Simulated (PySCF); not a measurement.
## Run report: C$_{6}$H$_{4}$F$_{3}$N, excited-state calculation

The run: excited-state calculation of C$_{6}$H$_{4}$F$_{3}$N (4-(trifluoromethyl)pyridine), SMILES FC(F)(F)c1ccncc1. Method and program: TDDFT PBE0/def2-SVPD, vertical, gas phase, core orbitals frozen in the response (PySCF 2.14.0).

The geometry comes from this level: GFN2-xTB.

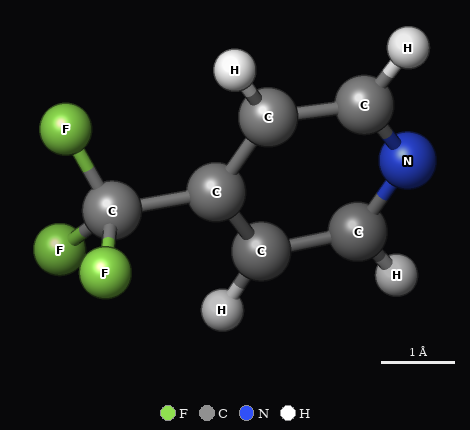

The structure (ball-and-stick view, seen at a tilt).

## The input
```
{"job": {"kind": "uv", "xc": "PBE0", "basis": "def2-SVPD", "nstates": 6, "ntriplets": 2}, "charge": 0, "multiplicity": 1}
F      2.548671     0.095776     1.049525
C      1.962637    -0.057801    -0.153124
F      2.414067    -1.219454    -0.646839
F      2.453555     0.911922    -0.937897
C      0.461157    -0.016096    -0.050837
C     -0.210717     1.194759    -0.151465
C     -1.593511     1.172251    -0.031722
N     -2.285850     0.067840     0.175318
C     -1.636938    -1.076968     0.276446
C     -0.256674    -1.183409     0.172895
H      0.323739     2.115472    -0.322758
H     -2.171955     2.082675    -0.106283
H     -2.249784    -1.951118     0.448038
H      0.240924    -2.136323     0.256538
```

The first line tells a small driver script what to run in PySCF; the rest is the geometry in Å.

Hardware: 1 CPU thread, shared host.

Launched with:
```bash
OMP_NUM_THREADS=1 python <driver script> task.json out
```

## Output
```
coarse grid: 13320 points
cycle   1  E = -584.1041767867  dE =  1.865e+00  |g| = 8.521e-01  |ddm| = 9.401e+00
cycle   2  E = -583.9549443018  dE =  1.492e-01  |g| = 1.290e+00  |ddm| = 4.825e+00
cycle   3  E = -584.2360778747  dE = -2.811e-01  |g| = 1.137e-01  |ddm| = 3.205e+00
cycle   4  E = -584.2379858080  dE = -1.908e-03  |g| = 7.327e-02  |ddm| = 5.345e-01
cycle   5  E = -584.2393768393  dE = -1.391e-03  |g| = 1.421e-02  |ddm| = 3.966e-01
cycle   6  E = -584.2394186005  dE = -4.176e-05  |g| = 4.221e-03  |ddm| = 9.792e-02
cycle   7  E = -584.2394221601  dE = -3.560e-06  |g| = 9.122e-04  |ddm| = 1.584e-02
final grid: 134544 points
cycle   8  E = -584.3159114865  dE = -4.827e-05  |g| = 7.501e-03  |ddm| = 1.919e-01
cycle   9  E = -584.3159045956  dE =  6.891e-06  |g| = 9.916e-03  |ddm| = 7.788e-02
cycle  10  E = -584.3159241548  dE = -1.956e-05  |g| = 1.032e-03  |ddm| = 3.951e-02
cycle  11  E = -584.3159243711  dE = -2.163e-07  |g| = 3.442e-04  |ddm| = 4.219e-03
cycle  12  E = -584.3159243933  dE = -2.217e-08  |g| = 1.442e-04  |ddm| = 2.487e-03
cycle  13  E = -584.3159243976  dE = -4.301e-09  |g| = 4.351e-05  |ddm| = 7.430e-04
cycle  14  E = -584.3159243981  dE = -4.616e-10  |g| = 1.045e-05  |ddm| = 1.230e-04
```

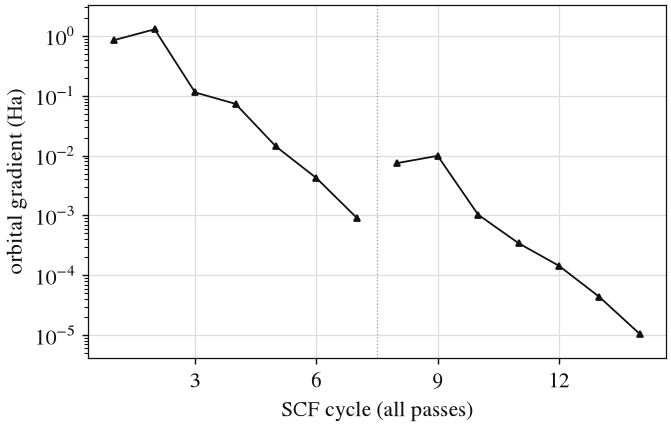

Convergence of the self-consistent field: orbital gradient against the SCF cycle. The dotted line marks the change from a coarse to the final integration grid. The first 7 cycles use a coarse grid, the final grid takes over at cycle 8, and the field converges after 14 cycles in all.

```
converged SCF energy = -584.3159243981

Static polarisability (au): isotropic 74.584, principal 49.493 84.217 90.043

Singlet excitations
state   eV       nm        f      main configurations
  1   4.5825    270.6   0.00327   H->L 0.99
  2   5.0854    243.8   0.00000   H->L+1 1.00
  3   5.5482    223.5   0.05410   H-1->L 0.79, H-2->L+1 0.20
  4   6.4636    191.8   0.00373   H-1->L+1 0.58, H-2->L 0.41
  5   7.3648    168.3   0.48505   H-2->L 0.48, H-1->L+1 0.32, H->L+2 0.17
  6   7.4998    165.3   0.37743   H-2->L+1 0.77, H-1->L 0.18

Triplet excitations (Tamm-Dancoff, eV): 3.8876 4.2542
```

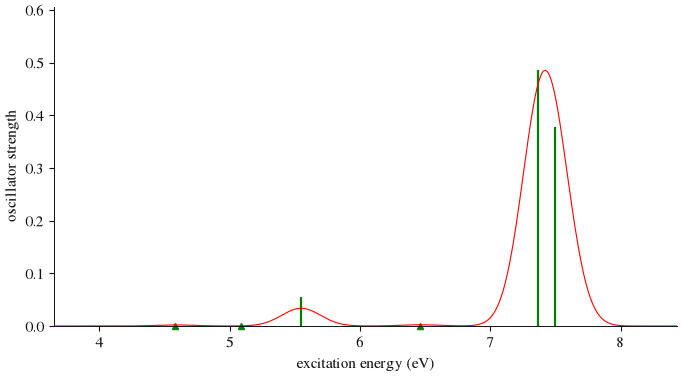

Computed excitations as sticks (degenerate states added up, dark ones marked on the axis), with a Gaussian envelope of 0.35 eV full width at half maximum, scaled to the tallest. Of the 6 states the lowest lies at 4.58 eV (f = 0.003); the strongest line is at 7.36 eV, or 168 nm (f = 0.485).

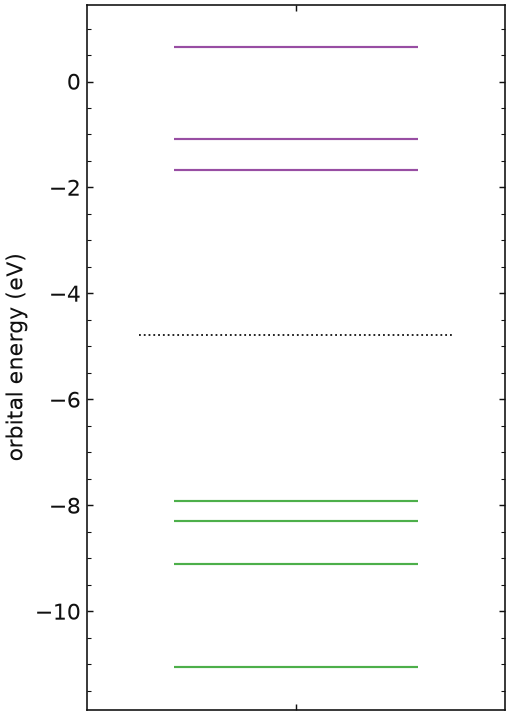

Orbital energies near the frontier; the dotted line parts filled from empty levels, and levels within 0.02 eV of each other stand side by side. Highest filled −7.91 eV, lowest empty −1.67 eV, 6.24 eV apart.

## Results in brief

- outcome: converged
- total energy: −584.315924 hartree
- HOMO: −7.91 eV
- LUMO: −1.67 eV
- dipole moment: 0.59 D
- mean polarisability: 74.58 a.u.
- lowest singlet excitation: 4.58 eV
- wall time: 63 s
- peak memory: 0.91 GiB

Hardware: one thread of Arm Neoverse V1. The machine was shared with other jobs.
